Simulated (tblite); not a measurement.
# C4H11ClSSi3: geometry relaxation (part 1 of 3)

System: C4H11ClSSi3.
Method: GFN2-xTB geometry optimisation, gas phase (tblite 0.8.0).

It belongs to a series of runs on one base structure; here: H on Si replaced by SSiH3.

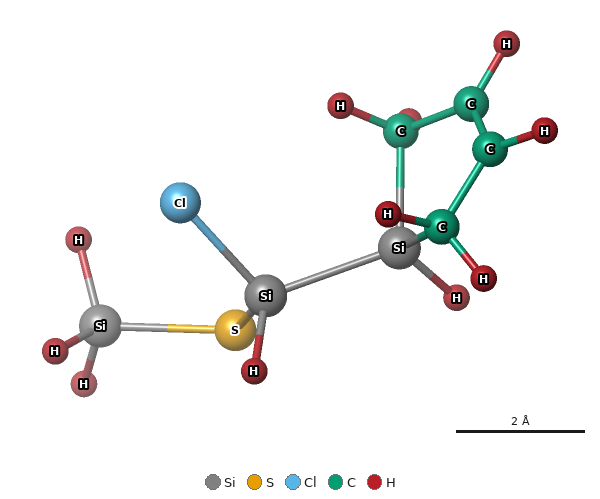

*The starting structure (ball-and-stick view, seen at a tilt).*

## Input file
```
{"job": {"kind": "relax", "xc": "GFN2-xTB", "basis": "xTB"}, "charge": 0, "multiplicity": 1}
Si     4.439800    -0.739900    -0.443400
S      2.485000    -0.615600    -1.341900
Si     1.188200     0.696100    -0.256500
Cl     1.635200     0.535900     1.769900
Si    -0.897600     0.039700    -0.705200
C     -1.401100    -1.356800     0.466600
C     -2.810300    -1.005500     0.642400
C     -3.171300     0.202500     0.423200
C     -2.181300     1.194100    -0.006800
H      4.777000     0.565600     0.147200
H      5.369200    -1.129200    -1.508900
H      4.423900    -1.830200     0.543100
H      1.470600     2.063100    -0.690200
H     -1.119400    -0.313000    -2.103800
H     -0.857900    -1.136300     1.409200
H     -1.195700    -2.342100     0.037300
H     -3.539000    -1.797900     0.978100
H     -4.256000     0.512900     0.539200
H     -2.599300     1.880400    -0.771200
H     -1.764900     1.767400     0.868900
```

The first line tells a small driver script what to run in tblite; the rest is the geometry in Å.

Launch command:
```bash
OMP_NUM_THREADS=1 python <driver script> task.json out
```

## Log
```
step      E/eV     max force
  0    -740.03484    4.149
  1    -740.22088    3.132
  2    -740.34021    0.610
  3    -740.38722    0.644
  4    -740.44162    0.838
  5    -740.46658    0.440
  6    -740.48308    0.317
  7    -740.49602    0.330
  8    -740.50939    0.342
  9    -740.52218    0.367
 10    -740.53242    0.355
 11    -740.54103    0.232
 12    -740.54784    0.204
 13    -740.55310    0.190
 14    -740.55863    0.245
 15    -740.56343    0.223
 16    -740.56692    0.157
 17    -740.57033    0.165
 18    -740.57372    0.201
 19    -740.57646    0.158
 20    -740.57841    0.094
 21    -740.57998    0.112
 22    -740.58175    0.126
 23    -740.58444    0.181
 24    -740.58818    0.175
 25    -740.59200    0.150
 26    -740.59477    0.117
 27    -740.59640    0.090
 28    -740.59747    0.081
 29    -740.59841    0.081
 30    -740.59931    0.078
 31    -740.60029    0.074
 32    -740.60141    0.072
 33    -740.60264    0.089
 34    -740.60373    0.086
 35    -740.60451    0.062
 36    -740.60516    0.085
 37    -740.60601    0.092
 38    -740.60714    0.096
 39    -740.60837    0.085
 40    -740.60940    0.063
 41    -740.61021    0.060
 42    -740.61106    0.068
 43    -740.61206    0.073
 44    -740.61302    0.074
 45    -740.61381    0.068
 46    -740.61454    0.057
 47    -740.61532    0.070
 48    -740.61609    0.066
 49    -740.61672    0.068
 50    -740.61733    0.069
 51    -740.61823    0.084
 52    -740.61971    0.119
 53    -740.62173    0.115
 54    -740.62361    0.102
 55    -740.62494    0.071
 56    -740.62581    0.060
 57    -740.62672    0.058
 58    -740.62735    0.053
 59    -740.62806    0.071
 60    -740.62866    0.066
 61    -740.62933    0.045
 62    -740.62993    0.044
 63    -740.63035    0.043
 64    -740.63063    0.037
 65    -740.63093    0.039
 66    -740.63137    0.045
 67    -740.63189    0.053
 68    -740.63232    0.042
 69    -740.63259    0.037
 70    -740.63280    0.042
 71    -740.63309    0.049
 72    -740.63344    0.042
 73    -740.63375    0.035
 74    -740.63400    0.041
 75    -740.63427    0.041
 76    -740.63465    0.052
 77    -740.63516    0.058
 78    -740.63569    0.050
 79    -740.63611    0.050
 80    -740.63644    0.045
 81    -740.63678    0.048
 82    -740.63722    0.051
 83    -740.63770    0.050
 84    -740.63806    0.044
 85    -740.63832    0.033
 86    -740.63850    0.033
 87    -740.63865    0.028
 88    -740.63878    0.030
 89    -740.63889    0.022
 90    -740.63898    0.020
 91    -740.63906    0.019
 92    -740.63914    0.014
 93    -740.63921    0.016
 94    -740.63926    0.013
 95    -740.63929    0.013
 96    -740.63934    0.015
 97    -740.63941    0.023
 98    -740.63951    0.032
 99    -740.63965    0.034
100    -740.63978    0.033
101    -740.63988    0.028
102    -740.63999    0.027
103    -740.64014    0.035
104    -740.64035    0.035
105    -740.64063    0.039
106    -740.64095    0.040
107    -740.64124    0.036
108    -740.64147    0.041
109    -740.64161    0.032
110    -740.64170    0.021
111    -740.64177    0.025
112    -740.64188    0.031
113    -740.64205    0.036
114    -740.64225    0.033
115    -740.64239    0.020
116    -740.64247    0.021
117    -740.64253    0.019
118    -740.64262    0.021
119    -740.64272    0.023
120    -740.64282    0.023
121    -740.64289    0.023
122    -740.64295    0.017
123    -740.64302    0.018
124    -740.64308    0.020
125    -740.64315    0.028
126    -740.64324    0.034
127    -740.64338    0.034
128    -740.64355    0.033
129    -740.64368    0.025
130    -740.64377    0.026
131    -740.64386    0.025
132    -740.64398    0.035
133    -740.64412    0.031
134    -740.64422    0.022
135    -740.64426    0.014
136    -740.64431    0.017
137    -740.64437    0.020
138    -740.64447    0.020
139    -740.64458    0.018
140    -740.64474    0.020
141    -740.64488    0.023
142    -740.64503    0.025
143    -740.64516    0.031
144    -740.64527    0.028
145    -740.64538    0.021
146    -740.64548    0.027
147    -740.64560    0.031
148    -740.64571    0.033
149    -740.64583    0.034
150    -740.64594    0.021
151    -740.64604    0.023
152    -740.64611    0.022
153    -740.64619    0.021
154    -740.64631    0.023
155    -740.64648    0.027
156    -740.64669    0.029
157    -740.64687    0.038
158    -740.64703    0.047
159    -740.64719    0.044
160    -740.64737    0.031
161    -740.64756    0.026
162    -740.64769    0.026
163    -740.64777    0.023
164    -740.64782    0.020
165    -740.64786    0.016
166    -740.64789    0.011
167    -740.64792    0.015
168    -740.64795    0.019
169    -740.64800    0.019
170    -740.64807    0.022
171    -740.64815    0.023
172    -740.64824    0.026
173    -740.64831    0.031
174    -740.64838    0.023
175    -740.64844    0.019
176    -740.64849    0.015
177    -740.64853    0.015
178    -740.64856    0.016
179    -740.64860    0.018
180    -740.64864    0.014
181    -740.64868    0.014
182    -740.64874    0.014
183    -740.64882    0.019
184    -740.64889    0.026
185    -740.64901    0.029
186    -740.64911    0.021
187    -740.64925    0.019
188    -740.64930    0.017
189    -740.64937    0.017
190    -740.64945    0.014
191    -740.64951    0.015
192    -740.64958    0.018
193    -740.64968    0.020
194    -740.64979    0.023
195    -740.64972    0.049
196    -740.65000    0.026
197    -740.65010    0.021
198    -740.65036    0.049
199    -740.65056    0.031
200    -740.65074    0.028
201    -740.65100    0.072
202    -740.65162    0.035
203    -740.65215    0.039
204    -740.65215    0.109
205    -740.65299    0.039
206    -740.65334    0.040
207    -740.65300    0.112
208    -740.65413    0.045
209    -740.65444    0.041
210    -740.65475    0.067
211    -740.65542    0.044
212    -740.65577    0.036
213    -740.65650    0.054
214    -740.65679    0.040
215    -740.65727    0.033
216    -740.65748    0.030
217    -740.65777    0.027
218    -740.65795    0.028
219    -740.65810    0.036
220    -740.65824    0.033
221    -740.65837    0.021
222    -740.65853    0.022
223    -740.65862    0.032
224    -740.65874    0.029
225    -740.65881    0.018
226    -740.65885    0.016
227    -740.65888    0.015
228    -740.65891    0.010
229    -740.65894    0.013
230    -740.65900    0.017
231    -740.65905    0.017
232    -740.65912    0.017
233    -740.65918    0.017
234    -740.65926    0.021
235    -740.65936    0.021
236    -740.65945    0.022
237    -740.65953    0.023
238    -740.65960    0.020
239    -740.65965    0.024
240    -740.65970    0.021
241    -740.65974    0.013
242    -740.65978    0.012
243    -740.65981    0.014
244    -740.65986    0.014
245    -740.65990    0.013
246    -740.65995    0.010
247    -740.65998    0.013
248    -740.66001    0.014
249    -740.66004    0.013
250    -740.66006    0.009
```

## Trajectory as extended XYZ (Å, eV, eV/Å), 24 of the 251 frames kept, from step=0 to step=250
```
20
Properties=species:S:1:pos:R:3:forces:R:3 step=0 energy=-740.03484
Si    4.4398   -0.7399   -0.4434    0.3940  -0.0600   0.2420
S     2.4850   -0.6156   -1.3419    0.1470  -0.1040  -0.2480
Si    1.1882    0.6961   -0.2565    1.0110   0.3850   0.7410
Cl    1.6352    0.5359    1.7699   -0.0290   0.1640  -0.5830
Si   -0.8976    0.0397   -0.7052    0.5270  -0.4650  -0.7090
C    -1.4011   -1.3568    0.4666    1.1190   0.2010  -0.1830
C    -2.8103   -1.0055    0.6424   -1.1200  -3.6910   1.0800
C    -3.1713    0.2025    0.4232   -3.2820   2.5370   0.0930
C    -2.1813    1.1941   -0.0068    0.2180   1.3920  -0.1400
H     4.7770    0.5656    0.1472   -0.1200  -0.2720  -0.1260
H     5.3692   -1.1292   -1.5089   -0.2580   0.1620   0.0550
H     4.4239   -1.8302    0.5431   -0.1110   0.2520  -0.0810
H     1.4706    2.0631   -0.6902    0.2480   0.0020   0.1360
H    -1.1194   -0.3130   -2.1038   -0.1390  -0.0170  -0.2020
H    -0.8579   -1.1363    1.4092   -0.1830  -0.8200  -0.3080
H    -1.1957   -2.3421    0.0373   -0.1410   0.0470   0.6930
H    -3.5390   -1.7979    0.9781    0.7960   0.8470  -0.3350
H    -4.2560    0.5129    0.5392    1.3160  -0.2290  -0.0500
H    -2.5993    1.8804   -0.7712    0.1900  -0.0900   0.7440
H    -1.7649    1.7674    0.8689   -0.5840  -0.2390  -0.8200
20
Properties=species:S:1:pos:R:3:forces:R:3 step=11 energy=-740.54103
Si    4.4797   -0.7550   -0.4273   -0.1010   0.0380  -0.0560
S     2.5570   -0.6019   -1.3972    0.0230   0.0650   0.0450
Si    1.2807    0.7304   -0.2638    0.0320   0.0250   0.1120
Cl    1.7149    0.5980    1.7368    0.0260   0.0210  -0.2300
Si   -0.8652    0.0242   -0.7392    0.1280   0.0780   0.0470
C    -1.4156   -1.3685    0.4527   -0.0490   0.0210  -0.0330
C    -2.8618   -1.0300    0.6613    0.0170  -0.1880   0.0560
C    -3.2519    0.2088    0.4173   -0.0450   0.1310   0.0960
C    -2.2208    1.1921   -0.0535    0.0150  -0.0990   0.0040
H     4.7670    0.5511    0.1513    0.0390  -0.0330   0.0040
H     5.3464   -1.0941   -1.5469   -0.0090  -0.0030   0.1000
H     4.3849   -1.7984    0.5896    0.0100   0.0650  -0.0590
H     1.6524    2.1004   -0.6290    0.0910  -0.1010   0.0310
H    -1.1379   -0.3086   -2.1472    0.0180  -0.0070   0.0390
H    -0.8840   -1.2807    1.4081   -0.0530  -0.0240  -0.0630
H    -1.2775   -2.3986    0.1223   -0.0600   0.0840  -0.0680
H    -3.5194   -1.8129    1.0086   -0.0820   0.0890   0.0540
H    -4.2604    0.5586    0.5824   -0.0180  -0.0670  -0.0270
H    -2.6505    1.9245   -0.7380    0.0590  -0.1180   0.0000
H    -1.8431    1.7517    0.8086   -0.0410   0.0220  -0.0530
20
Properties=species:S:1:pos:R:3:forces:R:3 step=22 energy=-740.58175
Si    4.4644   -0.7251   -0.4345    0.0030  -0.0010   0.0020
S     2.5674   -0.5740   -1.4398   -0.0050   0.0680   0.0910
Si    1.3131    0.7544   -0.2640   -0.0300  -0.0460  -0.1130
Cl    1.8009    0.6097    1.7044    0.0300  -0.0290   0.0460
Si   -0.8502    0.0261   -0.7021    0.0320   0.0150   0.0100
C    -1.4559   -1.3884    0.4451    0.0550   0.0170  -0.0290
C    -2.8928   -1.0357    0.6890    0.0120   0.0640  -0.0110
C    -3.2723    0.2082    0.4452    0.0410  -0.0320   0.0100
C    -2.2365    1.1737   -0.0489    0.0300   0.0120  -0.0420
H     4.7972    0.5622    0.1629   -0.0260  -0.0100  -0.0380
H     5.3569   -1.0952   -1.5170    0.0270   0.0000  -0.0060
H     4.3564   -1.7624    0.5829   -0.0350   0.0180  -0.0010
H     1.7864    2.0945   -0.6227   -0.0670  -0.0540  -0.0040
H    -1.0998   -0.3050   -2.1209    0.0490   0.0220   0.0940
H    -0.9124   -1.3616    1.3940   -0.0120  -0.0650   0.0230
H    -1.3438   -2.3970    0.0508   -0.0540  -0.0110  -0.0130
H    -3.5644   -1.7895    1.0711    0.0130  -0.0080  -0.0040
H    -4.2841    0.5524    0.6005    0.0250   0.0220   0.0250
H    -2.6522    1.8578   -0.7857   -0.0320   0.0100  -0.0030
H    -1.8833    1.7860    0.7865   -0.0560   0.0090  -0.0350
20
Properties=species:S:1:pos:R:3:forces:R:3 step=33 energy=-740.60264
Si    4.4663   -0.7104   -0.4402    0.0780  -0.0020   0.0420
S     2.5856   -0.5481   -1.4654   -0.0530   0.0460   0.0240
Si    1.3394    0.7382   -0.2418    0.0040   0.0080  -0.0500
Cl    1.8882    0.5786    1.7070    0.0330  -0.0040   0.0420
Si   -0.8242    0.0346   -0.6391   -0.0320  -0.0410  -0.0240
C    -1.4726   -1.4126    0.4392   -0.0090  -0.0160  -0.0230
C    -2.8933   -1.0227    0.7127   -0.0050   0.0490   0.0130
C    -3.2639    0.2215    0.4648    0.0100  -0.0230   0.0560
C    -2.2428    1.1839   -0.0646   -0.0370  -0.0200  -0.0060
H     4.8028    0.5897    0.1305   -0.0170  -0.0400  -0.0220
H     5.3899   -1.1010   -1.4922   -0.0360  -0.0120   0.0250
H     4.2996   -1.7252    0.5946    0.0200   0.0430  -0.0280
H     1.7588    2.0841   -0.6338   -0.0230  -0.0080   0.0390
H    -1.0146   -0.2940   -2.0632   -0.0090   0.0050  -0.0070
H    -0.9351   -1.5130    1.3856    0.0230   0.0060  -0.0060
H    -1.4309   -2.3879   -0.0431    0.0220  -0.0350  -0.0240
H    -3.5675   -1.7637    1.1155   -0.0040  -0.0040   0.0050
H    -4.2680    0.5725    0.6501   -0.0040   0.0410   0.0030
H    -2.6749    1.7970   -0.8534    0.0190   0.0170  -0.0330
H    -1.9480    1.8699    0.7337    0.0220  -0.0100  -0.0240
20
Properties=species:S:1:pos:R:3:forces:R:3 step=43 energy=-740.61206
Si    4.4719   -0.7017   -0.4386    0.0600   0.0070   0.0410
S     2.5908   -0.5067   -1.4608   -0.0400   0.0050  -0.0140
Si    1.3275    0.7298   -0.2071    0.0450   0.0050  -0.0090
Cl    1.9592    0.5657    1.7183   -0.0390  -0.0240   0.0370
Si   -0.8245    0.0126   -0.6433   -0.0030  -0.0110   0.0030
C    -1.4929   -1.4373    0.4145   -0.0240  -0.0060  -0.0090
C    -2.8975   -1.0143    0.7348    0.0290   0.0030  -0.0020
C    -3.2525    0.2359    0.4922    0.0140   0.0000   0.0350
C    -2.2380    1.1760   -0.0905   -0.0380  -0.0340  -0.0010
H     4.8106    0.6078    0.1052    0.0300  -0.0300  -0.0190
H     5.3826   -1.1370   -1.4858   -0.0560   0.0160   0.0380
H     4.3052   -1.6901    0.6219   -0.0030   0.0370  -0.0440
H     1.6890    2.0998   -0.5665    0.0040   0.0160  -0.0080
H    -0.9951   -0.2910   -2.0736    0.0030  -0.0200  -0.0380
H    -0.9302   -1.5806    1.3406   -0.0180   0.0140   0.0130
H    -1.4824   -2.3996   -0.0967   -0.0370  -0.0190  -0.0100
H    -3.5730   -1.7429    1.1624    0.0380   0.0490  -0.0080
H    -4.2421    0.6132    0.7105    0.0380  -0.0100  -0.0030
H    -2.6782    1.7478   -0.9062   -0.0110   0.0150  -0.0100
H    -1.9355    1.9040    0.6658    0.0040  -0.0160   0.0050
```

Time and hardware: the GFN2-xTB geometry optimisation behind this (20 atoms in its input) took 6.5 s of wall time on one thread of Arm Neoverse N1, with a peak memory of 0.18 GiB. The host was shared with other jobs.
